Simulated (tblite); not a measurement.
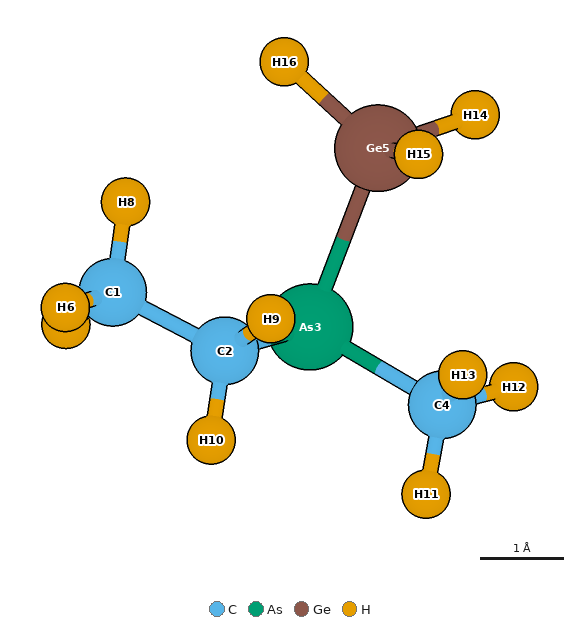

**Figure 1.** The input geometry (ball-and-stick view, seen at a tilt; atoms are numbered from 1 in the order of the input). Sticks mark near contacts.

C3H11AsGe: geometry relaxation

C3H11AsGe, computed with GFN2-xTB geometry optimisation, gas phase (tblite 0.8.0).

**Input**
```
{"job": {"xc": "GFN2-xTB", "basis": "xTB", "kind": "relax"}, "charge": 0, "multiplicity": 1}
C      1.708500    -1.394400    -0.626400
C      1.196000     0.012000    -0.306500
As    -0.606100     0.277100    -1.029700
C     -0.802900     2.078500    -0.233800
Ge    -1.709000    -0.803300     0.822200
H      2.723700    -1.523900    -0.232100
H      1.717700    -1.537700    -1.729500
H      1.044900    -2.148900    -0.158600
H      1.202700     0.151300     0.805100
H      1.880700     0.753900    -0.746600
H     -0.171100     2.789900    -0.782900
H     -1.865600     2.389700    -0.287400
H     -0.494000     2.056100     0.849100
H     -3.215900    -0.464000     0.782600
H     -1.097600    -0.293100     2.149600
H     -1.519400    -2.334200     0.713600
```

The first line tells a small driver script what to run in tblite; the rest is the geometry in Å.

Run as:
```bash
OMP_NUM_THREADS=1 python <driver script> task.json out
```

**The program's output**
```
step      E/eV     max force
  0    -443.73917    1.047
  1    -443.80421    0.565
  2    -443.85307    0.442
  3    -443.87228    0.371
  4    -443.90178    0.341
  5    -443.91235    0.298
  6    -443.92098    0.227
  7    -443.92558    0.193
  8    -443.92982    0.183
  9    -443.93306    0.193
 10    -443.93576    0.142
 11    -443.93775    0.121
 12    -443.93923    0.115
 13    -443.94031    0.123
 14    -443.94108    0.083
 15    -443.94154    0.069
 16    -443.94180    0.038
 17    -443.94199    0.053
 18    -443.94220    0.060
 19    -443.94250    0.068
 20    -443.94283    0.068
 21    -443.94309    0.038
 22    -443.94327    0.031
 23    -443.94341    0.034
 24    -443.94354    0.038
 25    -443.94365    0.031
 26    -443.94375    0.028
 27    -443.94385    0.028
 28    -443.94399    0.034
 29    -443.94415    0.037
 30    -443.94429    0.031
 31    -443.94438    0.022
 32    -443.94445    0.024
 33    -443.94451    0.020
 34    -443.94456    0.022
 35    -443.94461    0.015
 36    -443.94464    0.015
 37    -443.94468    0.013
 38    -443.94472    0.018
 39    -443.94475    0.015
 40    -443.94477    0.010
 41    -443.94479    0.010
 42    -443.94481    0.017
 43    -443.94484    0.021
 44    -443.94487    0.018
 45    -443.94492    0.021
 46    -443.94497    0.018
 47    -443.94502    0.019
 48    -443.94507    0.018
 49    -443.94512    0.022
 50    -443.94517    0.021
 51    -443.94522    0.016
 52    -443.94526    0.019
 53    -443.94531    0.020
 54    -443.94538    0.022
 55    -443.94546    0.020
 56    -443.94553    0.018
 57    -443.94559    0.018
 58    -443.94565    0.023
 59    -443.94573    0.026
 60    -443.94585    0.026
 61    -443.94600    0.029
 62    -443.94618    0.030
 63    -443.94636    0.032
 64    -443.94651    0.030
 65    -443.94662    0.023
 66    -443.94671    0.021
 67    -443.94676    0.019
 68    -443.94679    0.012
 69    -443.94682    0.013
 70    -443.94686    0.017
 71    -443.94691    0.024
 72    -443.94698    0.024
 73    -443.94704    0.022
 74    -443.94709    0.028
 75    -443.94714    0.028
 76    -443.94723    0.030
 77    -443.94741    0.031
 78    -443.94758    0.035
 79    -443.94779    0.049
 80    -443.94801    0.051
 81    -443.94826    0.037
 82    -443.94849    0.044
 83    -443.94863    0.026
 84    -443.94869    0.032
 85    -443.94876    0.019
 86    -443.94879    0.015
 87    -443.94883    0.017
 88    -443.94886    0.013
 89    -443.94887    0.008
 90    -443.94888    0.008
 91    -443.94890    0.010
 92    -443.94893    0.018
 93    -443.94897    0.021
 94    -443.94902    0.016
 95    -443.94906    0.020
 96    -443.94911    0.023
 97    -443.94918    0.028
 98    -443.94925    0.027
 99    -443.94932    0.021
100    -443.94938    0.020
101    -443.94942    0.024
102    -443.94948    0.028
103    -443.94955    0.027
104    -443.94960    0.024
105    -443.94963    0.015
106    -443.94965    0.009
107    -443.94966    0.009
108    -443.94967    0.013
109    -443.94968    0.015
110    -443.94970    0.011
111    -443.94971    0.009
112    -443.94972    0.008
113    -443.94973    0.008
114    -443.94974    0.006
115    -443.94974    0.007
116    -443.94975    0.009
117    -443.94976    0.009
118    -443.94977    0.008
119    -443.94978    0.009
120    -443.94979    0.012
121    -443.94980    0.010
122    -443.94982    0.009
123    -443.94983    0.010
124    -443.94985    0.013
125    -443.94987    0.016
126    -443.94990    0.016
127    -443.94991    0.010
128    -443.94993    0.009
129    -443.94994    0.008
130    -443.94995    0.008
131    -443.94996    0.007
132    -443.94997    0.007
133    -443.94998    0.006
134    -443.94998    0.006
135    -443.94999    0.006
136    -443.94999    0.006
137    -443.95000    0.006
138    -443.95000    0.004
139    -443.95000    0.004
140    -443.95000    0.004
141    -443.95001    0.005
142    -443.95001    0.005
143    -443.95001    0.004
144    -443.95001    0.004
145    -443.95002    0.003
146    -443.95002    0.003
147    -443.95002    0.003
148    -443.95002    0.004
149    -443.95003    0.005
150    -443.95003    0.005
151    -443.95003    0.004
152    -443.95003    0.003
153    -443.95003    0.003
```

**Trajectory as extended XYZ (Å, eV, eV/Å), 12 frames, from step=0 to step=153**
```
16
Properties=species:S:1:pos:R:3:forces:R:3 step=0 energy=-443.73917
C     1.7085   -1.3944   -0.6264   -0.0670  -0.0410  -0.1540
C     1.1960    0.0120   -0.3065    0.5450  -0.2760   0.6030
As   -0.6061    0.2771   -1.0297   -0.3260   0.1850   0.0750
C    -0.8029    2.0785   -0.2338   -0.2140   0.0950   0.6780
Ge   -1.7090   -0.8033    0.8222    0.1460   0.1140  -0.5220
H     2.7237   -1.5239   -0.2321   -0.2230  -0.0980  -0.1700
H     1.7177   -1.5377   -1.7295    0.0150  -0.0640   0.6910
H     1.0449   -2.1489   -0.1586    0.3740   0.3100  -0.3370
H     1.2027    0.1513    0.8051    0.0320   0.0380  -0.7270
H     1.8807    0.7539   -0.7466   -0.1420  -0.1130   0.1520
H    -0.1711    2.7899   -0.7829   -0.2830  -0.0920   0.2520
H    -1.8656    2.3897   -0.2874    0.6290   0.0170   0.0140
H    -0.4940    2.0561    0.8491   -0.2500   0.1510  -1.0050
H    -3.2159   -0.4640    0.7826    0.4080  -0.3200   0.3120
H    -1.0976   -0.2931    2.1496   -0.3510  -0.3230  -0.2250
H    -1.5194   -2.3342    0.7136   -0.2930   0.4170   0.3630
16
Properties=species:S:1:pos:R:3:forces:R:3 step=13 energy=-443.94031
C     1.7292   -1.4005   -0.6264    0.0080  -0.0130  -0.0080
C     1.2311    0.0024   -0.3123    0.0170   0.0090   0.0220
As   -0.5873    0.3302   -1.0531   -0.0610  -0.1040  -0.0230
C    -0.8127    2.1107   -0.2343   -0.0060   0.0510   0.0550
Ge   -1.7061   -0.8029    0.7497   -0.0130  -0.0050   0.0410
H     2.7371   -1.5583   -0.2453    0.0280   0.0200   0.0120
H     1.7395   -1.5656   -1.7042    0.0030  -0.0120  -0.0170
H     1.0765   -2.1484   -0.1747   -0.0230   0.0030   0.0010
H     1.2167    0.1642    0.7692    0.0370   0.0030   0.0040
H     1.9110    0.7441   -0.7427    0.0250  -0.0080  -0.0160
H    -0.2015    2.8411   -0.7636    0.0000   0.0270   0.0000
H    -1.8511    2.4348   -0.2870   -0.0070  -0.0010  -0.0280
H    -0.5093    2.0934    0.8113    0.0170   0.0480   0.0180
H    -3.1894   -0.5536    0.8765    0.0010  -0.0150  -0.0100
H    -1.1798   -0.3741    2.1087   -0.0080  -0.0130  -0.0320
H    -1.6115   -2.3086    0.8170   -0.0180   0.0110  -0.0190
16
Properties=species:S:1:pos:R:3:forces:R:3 step=27 energy=-443.94385
C     1.7353   -1.4044   -0.6263    0.0020  -0.0040  -0.0020
C     1.2410    0.0010   -0.3149   -0.0150   0.0070  -0.0020
As   -0.5926    0.3277   -1.0336    0.0250  -0.0020   0.0120
C    -0.8131    2.1234   -0.2275   -0.0080  -0.0090  -0.0010
Ge   -1.7170   -0.8083    0.7600    0.0020   0.0000   0.0080
H     2.7430   -1.5591   -0.2425    0.0200   0.0040   0.0030
H     1.7475   -1.5743   -1.7033   -0.0030  -0.0010  -0.0170
H     1.0813   -2.1504   -0.1736   -0.0170   0.0030   0.0110
H     1.2525    0.1702    0.7658   -0.0040   0.0140  -0.0100
H     1.9139    0.7370   -0.7670    0.0010  -0.0090   0.0030
H    -0.2057    2.8468   -0.7723   -0.0090   0.0000   0.0150
H    -1.8539    2.4384   -0.2935    0.0000   0.0110  -0.0090
H    -0.5134    2.1344    0.8198    0.0140  -0.0060  -0.0180
H    -3.2012   -0.5646    0.8753    0.0020   0.0100   0.0000
H    -1.1928   -0.3948    2.1201   -0.0120  -0.0160   0.0130
H    -1.6323   -2.3141    0.8020    0.0040  -0.0020  -0.0060
16
Properties=species:S:1:pos:R:3:forces:R:3 step=41 energy=-443.94479
C     1.7360   -1.4035   -0.6240    0.0010   0.0030   0.0030
C     1.2465    0.0055   -0.3191    0.0040  -0.0010   0.0010
As   -0.5910    0.3259   -1.0250   -0.0040  -0.0020  -0.0040
C    -0.8127    2.1255   -0.2296   -0.0020  -0.0050  -0.0010
Ge   -1.7159   -0.8100    0.7704   -0.0020  -0.0040  -0.0090
H     2.7458   -1.5568   -0.2437   -0.0030  -0.0060  -0.0050
H     1.7423   -1.5793   -1.7007   -0.0030  -0.0030   0.0080
H     1.0801   -2.1435   -0.1630    0.0060   0.0040   0.0020
H     1.2671    0.1849    0.7594   -0.0010   0.0060   0.0040
H     1.9184    0.7353   -0.7823   -0.0030   0.0020  -0.0030
H    -0.2075    2.8482   -0.7774   -0.0020  -0.0020   0.0030
H    -1.8537    2.4394   -0.2956   -0.0010   0.0060   0.0010
H    -0.5093    2.1403    0.8160    0.0070   0.0030   0.0030
H    -3.1995   -0.5565    0.8706   -0.0010   0.0040   0.0010
H    -1.2121   -0.4298    2.1475    0.0070   0.0010  -0.0010
H    -1.6420   -2.3166    0.7852   -0.0030  -0.0060  -0.0020
16
Properties=species:S:1:pos:R:3:forces:R:3 step=55 energy=-443.94546
C     1.7333   -1.3974   -0.6091    0.0020  -0.0080   0.0010
C     1.2498    0.0163   -0.3232   -0.0030   0.0130  -0.0010
As   -0.5901    0.3245   -1.0258   -0.0080   0.0150  -0.0020
C    -0.8105    2.1235   -0.2278   -0.0040   0.0000   0.0060
Ge   -1.7163   -0.8249    0.7605    0.0060   0.0120   0.0100
H     2.7508   -1.5456   -0.2499    0.0160  -0.0030   0.0100
H     1.7147   -1.5943   -1.6816    0.0000  -0.0100  -0.0090
H     1.0867   -2.1260   -0.1190   -0.0030  -0.0180   0.0090
H     1.2793    0.2166    0.7515   -0.0090  -0.0070   0.0020
H     1.9183    0.7370   -0.8044    0.0060   0.0110  -0.0100
H    -0.2101    2.8434   -0.7851   -0.0080   0.0010   0.0130
H    -1.8514    2.4410   -0.2807    0.0030  -0.0090  -0.0060
H    -0.4935    2.1400    0.8142    0.0010  -0.0010  -0.0110
H    -3.1930   -0.5377    0.8711   -0.0030   0.0010   0.0050
H    -1.1980   -0.4740    2.1406    0.0040  -0.0020  -0.0060
H    -1.6776   -2.3334    0.7572    0.0000   0.0040  -0.0110
16
Properties=species:S:1:pos:R:3:forces:R:3 step=69 energy=-443.94682
C     1.7329   -1.3980   -0.5771   -0.0040   0.0040   0.0020
C     1.2511    0.0266   -0.3410    0.0000   0.0050  -0.0040
As   -0.5916    0.3345   -1.0397    0.0090  -0.0060   0.0070
C    -0.8130    2.1241   -0.2218   -0.0070   0.0050   0.0030
Ge   -1.7151   -0.8295    0.7385    0.0010  -0.0050  -0.0080
H     2.7655   -1.5202   -0.2501   -0.0070  -0.0040   0.0050
H     1.6763   -1.6496   -1.6372   -0.0010   0.0030   0.0080
H     1.1131   -2.1065   -0.0256   -0.0050   0.0040  -0.0070
H     1.2854    0.2639    0.7262    0.0060  -0.0070  -0.0070
H     1.9188    0.7285   -0.8511    0.0070   0.0000   0.0010
H    -0.2308    2.8586   -0.7786    0.0010  -0.0020  -0.0010
H    -1.8579    2.4296   -0.2536   -0.0100   0.0000  -0.0060
H    -0.4789    2.1324    0.8146   -0.0010  -0.0020   0.0030
H    -3.1774   -0.4940    0.8981    0.0040   0.0080   0.0040
H    -1.1500   -0.5551    2.1167    0.0060  -0.0010   0.0010
H    -1.7359   -2.3365    0.6702    0.0020  -0.0020   0.0000
16
Properties=species:S:1:pos:R:3:forces:R:3 step=83 energy=-443.94863
C     1.7130   -1.3980   -0.5329    0.0080   0.0090   0.0010
C     1.2721    0.0493   -0.3614   -0.0060  -0.0010   0.0010
As   -0.5706    0.3506   -1.0607   -0.0190   0.0100   0.0070
C    -0.8405    2.1222   -0.2165    0.0040   0.0030  -0.0010
Ge   -1.6823   -0.8434    0.7039    0.0200   0.0060   0.0160
H     2.7437   -1.5330   -0.2071    0.0130  -0.0100   0.0140
H     1.6420   -1.7021   -1.5784   -0.0060   0.0210   0.0010
H     1.0773   -2.0618    0.0561    0.0040   0.0110  -0.0020
H     1.3201    0.3342    0.6936   -0.0070  -0.0110  -0.0050
H     1.9539    0.7116   -0.9055   -0.0070  -0.0200  -0.0050
H    -0.2718    2.8796   -0.7564    0.0020   0.0030   0.0070
H    -1.8931    2.4016   -0.2532    0.0060  -0.0040  -0.0130
H    -0.5178    2.1217    0.8237    0.0050   0.0010  -0.0070
H    -3.1044   -0.4061    0.9539   -0.0050  -0.0040   0.0050
H    -1.0341   -0.6780    2.0649   -0.0060  -0.0090  -0.0200
H    -1.8152   -2.3395    0.5647   -0.0050  -0.0050   0.0020
16
Properties=species:S:1:pos:R:3:forces:R:3 step=97 energy=-443.94918
C     1.7098   -1.3959   -0.5217    0.0020   0.0020  -0.0020
C     1.2706    0.0531   -0.3660   -0.0100   0.0040   0.0010
As   -0.5737    0.3541   -1.0629    0.0110   0.0000  -0.0030
C    -0.8412    2.1256   -0.2191   -0.0050   0.0090   0.0020
Ge   -1.6775   -0.8494    0.7001   -0.0180  -0.0070  -0.0070
H     2.7379   -1.5305   -0.1865    0.0050  -0.0070   0.0030
H     1.6448   -1.7059   -1.5657    0.0000   0.0030   0.0020
H     1.0686   -2.0535    0.0682    0.0030   0.0060  -0.0050
H     1.3215    0.3491    0.6856   -0.0040  -0.0010  -0.0050
H     1.9523    0.7060   -0.9211   -0.0030  -0.0050   0.0060
H    -0.2690    2.8851   -0.7521    0.0070  -0.0100  -0.0120
H    -1.8936    2.4035   -0.2670   -0.0010   0.0100   0.0070
H    -0.5261    2.1267    0.8234   -0.0080  -0.0110  -0.0030
H    -3.0881   -0.3945    0.9857    0.0060  -0.0020   0.0000
H    -1.0037   -0.7235    2.0488    0.0140   0.0020   0.0240
H    -1.8401   -2.3411    0.5389   -0.0010   0.0060  -0.0070
16
Properties=species:S:1:pos:R:3:forces:R:3 step=111 energy=-443.94971
C     1.7081   -1.3917   -0.5195    0.0000   0.0010  -0.0020
C     1.2617    0.0552   -0.3647    0.0050  -0.0030   0.0010
As   -0.5822    0.3504   -1.0631    0.0000   0.0050  -0.0010
C    -0.8407    2.1279   -0.2278    0.0000  -0.0010  -0.0020
Ge   -1.6763   -0.8543    0.7064    0.0070   0.0030   0.0050
H     2.7302   -1.5262   -0.1656   -0.0070  -0.0020  -0.0020
H     1.6633   -1.6961   -1.5660   -0.0010   0.0010  -0.0010
H     1.0565   -2.0532    0.0543    0.0090  -0.0010   0.0010
H     1.3082    0.3507    0.6871   -0.0030  -0.0010   0.0040
H     1.9431    0.7106   -0.9166   -0.0020   0.0030   0.0000
H    -0.2478    2.8739   -0.7575    0.0010  -0.0020  -0.0010
H    -1.8869    2.4252   -0.2883   -0.0010  -0.0020  -0.0020
H    -0.5381    2.1255    0.8182   -0.0020  -0.0010   0.0020
H    -3.0782   -0.3946    1.0224   -0.0010   0.0050   0.0020
H    -0.9757   -0.7529    2.0464   -0.0040  -0.0030  -0.0060
H    -1.8528   -2.3413    0.5228   -0.0010  -0.0020   0.0020
16
Properties=species:S:1:pos:R:3:forces:R:3 step=125 energy=-443.94987
C     1.7102   -1.3894   -0.5180   -0.0010   0.0040  -0.0020
C     1.2610    0.0560   -0.3608   -0.0080   0.0090   0.0000
As   -0.5815    0.3477   -1.0648   -0.0010  -0.0010   0.0060
C    -0.8432    2.1262   -0.2328    0.0010   0.0000   0.0010
Ge   -1.6739   -0.8563    0.7068   -0.0110  -0.0010  -0.0120
H     2.7341   -1.5229   -0.1700    0.0020   0.0010   0.0030
H     1.6598   -1.6932   -1.5642    0.0030  -0.0020  -0.0100
H     1.0630   -2.0525    0.0585    0.0010  -0.0050   0.0060
H     1.3011    0.3499    0.6918    0.0070  -0.0050   0.0030
H     1.9417    0.7155   -0.9087    0.0050  -0.0010  -0.0010
H    -0.2429    2.8694   -0.7578    0.0000   0.0010  -0.0020
H    -1.8879    2.4271   -0.3027    0.0010  -0.0040  -0.0010
H    -0.5497    2.1238    0.8159   -0.0030   0.0000   0.0000
H    -3.0653   -0.3753    1.0401    0.0030  -0.0030   0.0010
H    -0.9601   -0.7773    2.0396    0.0070   0.0040   0.0110
H    -1.8739   -2.3398    0.5156   -0.0050   0.0050  -0.0010
16
Properties=species:S:1:pos:R:3:forces:R:3 step=139 energy=-443.95000
C     1.7149   -1.3890   -0.5221   -0.0010   0.0000   0.0000
C     1.2608    0.0541   -0.3548    0.0000   0.0000  -0.0010
As   -0.5807    0.3442   -1.0623    0.0040  -0.0010   0.0000
C    -0.8457    2.1251   -0.2371   -0.0010   0.0010   0.0010
Ge   -1.6764   -0.8545    0.7101    0.0010  -0.0010   0.0020
H     2.7397   -1.5209   -0.1757   -0.0010   0.0020   0.0000
H     1.6647   -1.6864   -1.5705    0.0030   0.0020   0.0000
H     1.0713   -2.0587    0.0511   -0.0010   0.0020   0.0010
H     1.2994    0.3399    0.7002    0.0010  -0.0020  -0.0030
H     1.9409    0.7191   -0.8970    0.0010  -0.0010   0.0000
H    -0.2393    2.8664   -0.7580    0.0000  -0.0020  -0.0010
H    -1.8894    2.4267   -0.3189   -0.0010   0.0000   0.0010
H    -0.5635    2.1252    0.8146    0.0000   0.0000   0.0000
H    -3.0615   -0.3644    1.0541   -0.0010   0.0030   0.0000
H    -0.9521   -0.7827    2.0388   -0.0030  -0.0010   0.0000
H    -1.8906   -2.3353    0.5161    0.0000   0.0000   0.0010
16
Properties=species:S:1:pos:R:3:forces:R:3 step=153 energy=-443.95003
C     1.7173   -1.3880   -0.5233    0.0000   0.0000   0.0000
C     1.2621    0.0545   -0.3547    0.0000  -0.0010   0.0000
As   -0.5803    0.3419   -1.0603   -0.0010   0.0000  -0.0020
C    -0.8465    2.1239   -0.2380    0.0000   0.0000   0.0000
Ge   -1.6775   -0.8551    0.7129    0.0010   0.0010  -0.0010
H     2.7415   -1.5196   -0.1748   -0.0010   0.0000  -0.0010
H     1.6695   -1.6833   -1.5724    0.0020  -0.0010   0.0020
H     1.0727   -2.0588    0.0477    0.0010   0.0010  -0.0020
H     1.3018    0.3394    0.7004   -0.0010   0.0000   0.0000
H     1.9410    0.7202   -0.8973   -0.0010   0.0000   0.0010
H    -0.2394    2.8641   -0.7597    0.0000   0.0000   0.0000
H    -1.8900    2.4254   -0.3214   -0.0010   0.0000   0.0010
H    -0.5654    2.1259    0.8140    0.0010  -0.0010   0.0010
H    -3.0599   -0.3568    1.0568    0.0000   0.0000   0.0010
H    -0.9543   -0.7905    2.0426    0.0000   0.0000  -0.0010
H    -1.9004   -2.3343    0.5161   -0.0010   0.0000   0.0000
```

**Key numbers**

```tsv
quantity	value
outcome	converged
total energy	−443.9500 eV
hardware	1 CPU thread, shared host
wall time	0.88 s
peak memory	0.18 GiB
```

Hardware used: one thread of Arm Neoverse V1. The machine was shared with other jobs.
